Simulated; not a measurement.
## Single-point calculation of C

The run: single-point calculation of C (P4/mmm, 1 atom in the cell). Method and program: DFT PBE, scalar-relativistic, plane waves, PAW, spin-polarised.

The structure was made by a generator, so it may or may not be a known phase. Figures and captions count atoms from 1; the log counts them from 0 in places.

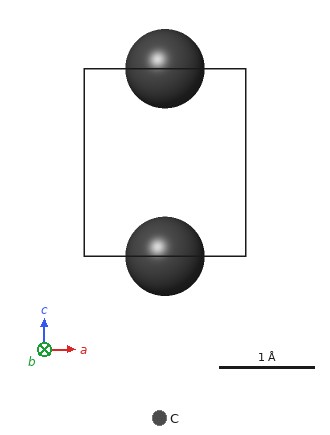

The structure (ball-and-stick view of the cell of the calculation, along the b axis; atoms are numbered from 1 in the order of the input). An atom can appear more than once, as a periodic image. Near neighbours in the periodic cell (some may lie outside the picture): C has 4 C at 1.70 Å.

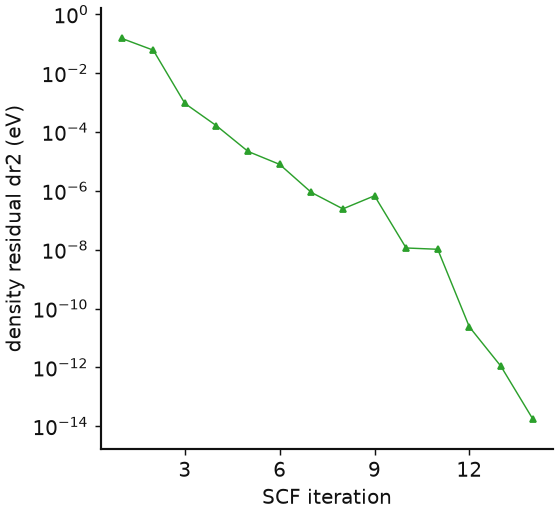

Convergence of the self-consistent field: density residual dr2 against the SCF iteration. The residual comes down, with one marked jump up, by a factor of about 3, at step 9.

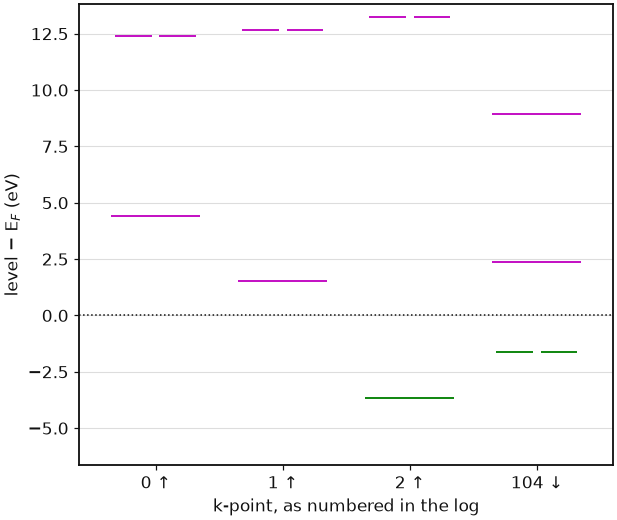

Kohn–Sham levels near the Fermi level (dotted) at the few k-points that the log prints; levels within 0.02 eV of each other stand side by side. The system is metallic on the full mesh.

The input and output of the run follow.

**Input file**
```yaml
crystal:
  lattice:
    - [1.7002592782, 0.0, 0.0]
    - [0.0, 1.7002592782, 0.0]
    - [0.0, 0.0, 1.975096686]
  atoms:
    - { symbol: C, position: [0.5, 0.5, 0.0], spin: 1.0 }
basis:
  ecutwfc: 420
kpoints:
  mp_grid: { grid: [10, 10, 8] }
hamiltonian:
  xc: pbe
scf:
  occupations: { method: gaussian, width: 0.1 }
  lower_state_search: "off"
output:
  forces: true
  stress: true
  eigenvalues: true
  populations: true
magnetization:
  spin_polarized: true
```

Command:
```bash
dft run input.yaml --threads 1 --pin off --max-ram 2560MiB --backend cpu --events-out ev --progress --plain --runs-dir out
```

**Output**
```
Engine: dft, x86_64-unknown-linux-gnu
Pseudopotentials: kind: paw
Pseudopotential: C, paw, valence charge 4, recommended cutoff 420 eV (normal), C.paw
Functional definition: PBE
  parameter kappa = 0.804
  parameter beta = 0.06672455060314922
  exchange = pbe_x(kappa = kappa, mu = beta*pi^2/3)
  correlation = pbe_c(beta = beta)
Crystal: 1 atoms, lattice volume = 5.710 Å³
Basis set: ecut = 420 eV, 119 PW (Γ), exchange–correlation on 24×24×30 points (8 copies of the dense FFT grid, shifted against one another)
Bands: 7, of which v1, the nominal top of the filled ones, is band 2 counted from 1 (1 counted from 0)
Symmetry: 16 space group operations
Space group: P4/mmm (ITA 123), of the structure as read, at distance tolerance 1.8e-5 Å
Magnetic group: BNS 123.339 (UNI 999), of the structure as read, at distance tolerance 1.8e-5 Å
k-points: 105 of 800
Non-local potential: C, projectors of the file, l = 0: 2, l = 1: 2, l = 2: 1
PAW form: soft (Blöchl's): semilocal exchange-correlation on the pseudo side does not see the compensation charge
PAW one-centre angular grid: C, 110 points (default); XC on 64 Gauss nodes
Initial density: superposition of atomic densities (chi_scale 0.1, normalization cell)
Starting moments: Σ|m| = 1 μB on 1 of 1 site
Initial wavefunctions: pseudopotential atomic-orbital guess
Functional: x = pbe(κ = 0.804, μ = 0.2195149727645171), c = pbe(β = 0.06672455060314922)
SCF iter   1: F=—  HF=-247.892526 eV  |F-HF|=—  |Δ(HF+E_count)|=         —  Δρ=9.88e-2 (↑8.25e-2 ↓9.88e-2)  dr2=1.51e-1  dr2_m=3.74e-1  M=0.131 μB ∫|m|=0.131 μB  β_m=0.30  ethr=3.10e-3  ⟨swp⟩=4.9  Hψ=10258  notcnv=0
preconditioner: auto → none  [metal: Δε(μ)=0.065 eV  Ē_g=29.062 eV  σ=0.100 eV  W_gap=0.33  n_scr=0 (ndim 8)  ℏωp=31.1 eV  f_vac=0.000  D(μ)=0.19/eV (n_scr^D=0)]
SCF iter   2: F=—  HF=-248.041540 eV  |F-HF|=—  |Δ(HF+E_count)|=   1.49e-1  Δρ=6.94e-2 (↑5.93e-2 ↓6.94e-2)  dr2=6.00e-2  dr2_m=1.93e-1  M=0.117 μB ∫|m|=0.117 μB  β_m=0.30  ethr=3.10e-3  ⟨swp⟩=1.1  Hψ=3185  notcnv=0
SCF iter   3: F=—  HF=-248.125078 eV  |F-HF|=—  |Δ(HF+E_count)|=   8.35e-2  Δρ=4.45e-2 (↑4.45e-2 ↓4.42e-2)  dr2=9.30e-4  dr2_m=1.02e-1  M=0.098 μB ∫|m|=0.098 μB  β_m=0.30  ethr=1.50e-3  ⟨swp⟩=2.6  Hψ=2325  notcnv=0  defer=47
SCF iter   4: F=—  HF=-248.171832 eV  |F-HF|=—  |Δ(HF+E_count)|=   4.68e-2  Δρ=3.54e-2 (↑3.54e-2 ↓3.47e-2)  dr2=1.62e-4  dr2_m=6.43e-2  M=0.059 μB ∫|m|=0.059 μB  β_m=0.30  ethr=2.32e-5  ⟨swp⟩=1.3  Hψ=1585  notcnv=0  defer=155
SCF iter   5: F=—  HF=-248.199542 eV  |F-HF|=—  |Δ(HF+E_count)|=   2.77e-2  Δρ=2.68e-2 (↑2.68e-2 ↓2.65e-2)  dr2=2.17e-5  dr2_m=3.72e-2  M=0.040 μB ∫|m|=0.040 μB  β_m=0.30  ethr=4.06e-6  ⟨swp⟩=2.0  Hψ=1673  notcnv=0  defer=155
SCF iter   6: F=—  HF=-248.215156 eV  |F-HF|=—  |Δ(HF+E_count)|=   1.56e-2  Δρ=1.98e-2 (↑1.98e-2 ↓1.98e-2)  dr2=7.88e-6  dr2_m=2.05e-2  M=0.030 μB ∫|m|=0.030 μB  β_m=0.30  ethr=5.43e-7  ⟨swp⟩=2.0  Hψ=1707  notcnv=0  defer=157
SCF iter   7: F=—  HF=-248.223535 eV  |F-HF|=—  |Δ(HF+E_count)|=   8.38e-3  Δρ=1.42e-2 (↑1.42e-2 ↓1.42e-2)  dr2=8.82e-7  dr2_m=1.05e-2  M=0.027 μB ∫|m|=0.027 μB  β_m=0.30  ethr=1.97e-7  ⟨swp⟩=2.0  Hψ=1692  notcnv=0  defer=157
Mixer restart at iter 7: flushing history
spin-set hold released at iteration 7 (site moments contracting): the magnetisation degrees of freedom join the quasi-Newton model from the next iteration; the mixer history was flushed
SCF iter   8: F=—  HF=-248.227815 eV  |F-HF|=—  |Δ(HF+E_count)|=   4.28e-3  Δρ=1.03e-2 (↑1.03e-2 ↓1.03e-2)  dr2=2.43e-7  dr2_m=5.54e-3  M=0.024 μB ∫|m|=0.024 μB  β_m=0.65  ethr=2.21e-8  ⟨swp⟩=2.0  Hψ=1695  notcnv=0  defer=157
SCF iter   9: F=—  HF=-248.233028 eV  |F-HF|=—  |Δ(HF+E_count)|=   5.21e-3  Δρ=1.39e-3 (↑1.35e-3 ↓1.39e-3)  dr2=6.78e-7  dr2_m=9.80e-5  M=0.004 μB ∫|m|=0.004 μB  β_m=0.82  ethr=6.07e-9  ⟨swp⟩=3.1  Hψ=2106  notcnv=0  defer=157
SCF iter  10: F=—  HF=-248.233120 eV  |F-HF|=—  |Δ(HF+E_count)|=   9.27e-5  Δρ=2.37e-4 (↑2.34e-4 ↓2.37e-4)  dr2=1.14e-8  dr2_m=2.90e-6  M=0.001 μB ∫|m|=0.001 μB  β_m=0.91  ethr=6.07e-9  ⟨swp⟩=3.0  Hψ=2014  notcnv=0  defer=157
iter 11 did not close the SCF: its close was put off for a magnetic moment that had not settled (scf_convergence_deferred on its scf_iter line)
SCF iter  11: F=-248.233125 eV  HF=-248.233124 eV  |F-HF|=2.53e-8  |Δ(HF+E_count)|=   4.21e-6  Δρ=2.99e-5 (↑2.55e-5 ↓2.99e-5)  dr2=1.03e-8  dr2_m=3.72e-8  M=-0.000 μB ∫|m|=0.000 μB  β_m=0.86  ethr=2.84e-10  ⟨swp⟩=7.5  Hψ=7891  notcnv=0
iter 12 did not close the SCF: its close was put off for a magnetic moment that had not settled (scf_convergence_deferred on its scf_iter line)
SCF iter  12: F=-248.233125 eV  HF=-248.233125 eV  |F-HF|=1.46e-9  |Δ(HF+E_count)|=   3.30e-8  Δρ=5.90e-6 (↑5.90e-6 ↓5.81e-6)  dr2=2.39e-11  dr2_m=1.79e-9  M=-0.000 μB ∫|m|=0.000 μB  β_m=0.93  ethr=2.58e-10  ⟨swp⟩=1.7  Hψ=3773  notcnv=0
iter 13 did not close the SCF: its close was put off for a magnetic moment that had not settled (scf_convergence_deferred on its scf_iter line)
SCF iter  13: F=-248.233125 eV  HF=-248.233125 eV  |F-HF|=7.59e-12  |Δ(HF+E_count)|=   1.90e-9  Δρ=3.23e-7 (↑3.23e-7 ↓3.03e-7)  dr2=1.09e-12  dr2_m=4.72e-12  M=0.000 μB ∫|m|=0.000 μB  β_m=0.96  ethr=1.00e-12  ⟨swp⟩=1.0  Hψ=3768  notcnv=0
SCF iter  14: F=-248.233125 eV  HF=-248.233125 eV  |F-HF|=4.55e-13  |Δ(HF+E_count)|=  9.35e-12  Δρ=1.11e-7 (↑1.05e-7 ↓1.11e-7)  dr2=1.82e-14  dr2_m=6.00e-13  M=0.000 μB ∫|m|=0.000 μB  ethr=1.00e-12  ⟨swp⟩=1.0  Hψ=3415  notcnv=0
WARN: the starting moments were not kept: the SCF closed with an absolute magnetisation of 3.1e-7 μB, where they sum to 1 μB in size (1 site). That is at most 0.1 of that sum. Measured as dr2_m measures the in/out step, that magnetisation stands 8.9e-14 eV from none, at or under the dr2_threshold of 1.0e-7 eV: it is no larger than a step whose dr2_m would equal this threshold. The system may hold no moment; this SCF shows only that its start led to no more than that. To try another start: raise the starting moments (crystal.atoms[].spin, magnetization.per_species, magnetization.initial_magnetization, or on a non-collinear deck that types none of these the spinor_matrix: blocks that start its atoms; where the total moment is fixed, keep their sum and leave initial_magnetization as it is; typed ones take the place of any that the run laid by itself, positive ones on a crystal's lanthanoids without a Hubbard term where scf.initial_density.shell_occupations: [] is typed) or, if the notice of its spin-set hold's release reads "site moments contracting" or "site moments show no strong build", lengthen the hold (scf.mixing.spin_hold: { on: { confirm: 4 } }). Each may lead to a state that holds a moment. A second SCF, from the converged charge density, with the starting moments and any scf.initial_density.shell_occupations laid on it anew, would have followed, and was not run: the deck does not ask for one (magnetization.retry_lost_moments is false, the default). To let it run, set magnetization.retry_lost_moments: true and run the deck again, where that key's refused combinations let it; where memory then withholds it, that run's warning says so.
SCF 1 converged in 14 iterations: F = -248.233125 eV  dr2 = 1.82e-14
  greatest PAW one-centre occupation: 0.661 electrons in one spin orbital (limit 2), on the C atom at site 0 (counted from 0), in its partial waves of l = 0
SCF converged after 14 iterations
Magnetization: 0.0000 μB (2.0000 up, 2.0000 down)
Absolute magnetization: 0.0000 μB (∫|ρ↑−ρ↓|, with the PAW one-centre terms)
Spin contamination: 0.0000 ħ² per cell (⟨S²⟩ above its minimum at these occupations)
Per-site moments (μB) at R_I (Å): [(2.214770553621713e-7, 0.7013569522574999)]
Free energy (F): -248.233125 eV
Harris-Foulkes:  -248.233125 eV  (|F-HF|=4.55e-13)
Internal energy: -248.231897 eV  (E = F + TS)
E sigma→0 (E₀):  -248.232511 eV
Entropy (-TS):   -0.001228 eV (-1.228 meV/atom)
Fermi energy:    13.526016 eV
--- Per-component energies (eV) ---
  E_band       = 21.466878
  E_kinetic    = 87.006220
  E_local      = -41.558246  (includes V_loc(G=0)·N_el)
  E_nonlocal   = 26.937813
  E_hartree    = 6.963451
  E_xc         = -47.775544
  E_vxc        = -59.286954  (∫ρ·V_xc dr)
  E_paw        = -98.350919  (= ΣΔE_a)
  E_vpaw       = -5.558861  (= ΣTr[D̂ρ^β])
  E_aug_tail   = 0.000005  (compensation charges beyond the density's cutoff)
  E_ewald      = -181.454676
  E_smearing   = -0.001228  (= −TS)
  E_closure    = 0.000000  (closes the sum)
  Σ components = -248.233125   (vs F -248.233125, Δ=0.00e0)
--- Forces (eV/Å), atoms counted from 1 ---
  atom   1  C      0.00000000     0.00000000     0.00000000
  max |Σ_I F_I| component: 1.97e-31 eV/Å
--- Stress (GPa, compression-positive) ---
        0.084215       0.000000       0.000000
        0.000000       0.084215       0.000000
        0.000000       0.000000       0.065693
  P = ⅓ Tr σ = 0.0780 GPa (0.780 kbar)
--- Band table (eV; the first three rows and the last of 210) ---
  k-point 0 ↑: bands = ["-7.8372", "17.9576", "25.9430", "25.9430", "33.0645", "42.8851", "48.2963"]
  k-point 1 ↑: bands = ["-7.3487", "15.0505", "26.1706", "26.1706", "36.5094", "43.3795", "48.3864"]
  k-point 2 ↑: bands = ["-5.8983", "9.8549", "26.7451", "26.7451", "42.1388", "44.7816", "49.6815"]
  k-point 104 ↓: bands = ["11.8987", "11.8987", "15.8734", "22.4545", "30.1822", "32.5381", "32.5381"]
--- Löwdin populations: 1 site ---
  site symbol       q [e]    m [muB]
     0      C      3.9841     0.0000
  spilling = 0.003968 (of n_electrons = 4.000000)
```

**File populations.tsv**
```
# site	symbol	l	j	q_up	q_dn
# orbitals = lowdin
# n_electrons = 4.000000
# spilling = 0.003968
0	C	0_2S	-	0.590767	0.590766
0	C	1_2P	-	1.401298	1.401298
```

**Key numbers**

- outcome: converged
- space group (tolerance 0.01 Å): P4/mmm (123)
- electrons treated: 4
- free energy: −248.2331 eV
- Fermi energy: 13.526 eV
- gap on the k-point mesh: none (metallic)
- net moment of the cell: 0.00 μB
- integrated absolute moment: 0.00 μB
- pressure: 0.08 GPa
- largest force (length of the vector): under 0.001 eV/Å
- hardware: 1 thread of Intel Xeon @ 2.50GHz (Skylake/Cascade Lake), 189 GiB of memory available, shared host
- wall time: 4.2 s
- peak memory: 0.26 GiB

Warnings of the run: some starting moments were not kept.
